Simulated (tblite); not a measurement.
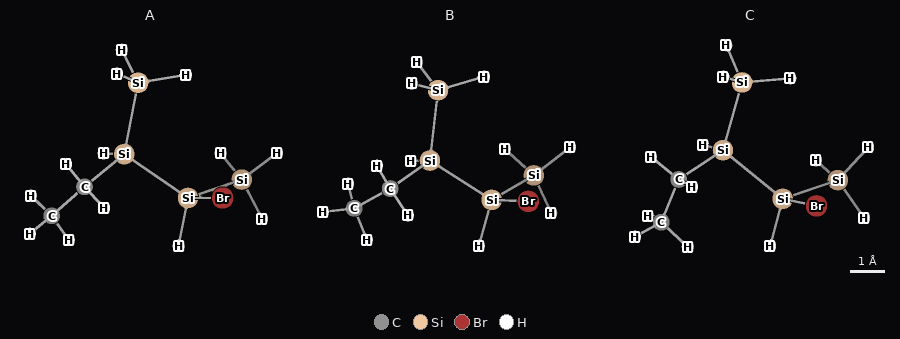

3 geometries from one relaxation of C$_{2}$H$_{13}$BrSi$_{4}$, in shuffled order. Style: ball-and-stick. Shown at a tilt.

Theory: tblite, GFN2-xTB geometry optimisation, gas phase. 

Order the frames from highest to lowest energy.

B, A, C. They are steps 0, 87, 173, at +18.9 kcal/mol, +0.88 kcal/mol relative to the last. Over 173 geometry steps the energy falls by 18.9 kcal/mol. The largest move after the best rigid fit is that of an H atom, 1.11 Å. By element the largest moves are H 1.11 Å, C 0.48 Å, Br 0.46 Å, Si 0.45 Å. Among the contacts that change: Si–Si 2.202 → 2.347 Å, Si–Si 2.217 → 2.326 Å, Si–Si 2.242 → 2.322 Å, Br–Si 2.229 → 2.284 Å. Bond angles that change, for instance: Si–Si–Si 108.5° → 120.2°, Br–Si–H 108.0° → 97.3°, Si–Si–Br 114.2° → 104.7°. Among other motions, groups turn about C–Si by about 50°, C–C by about 20°. Cost: 3.8 s on 1 thread of Arm Neoverse N1, on a shared host.
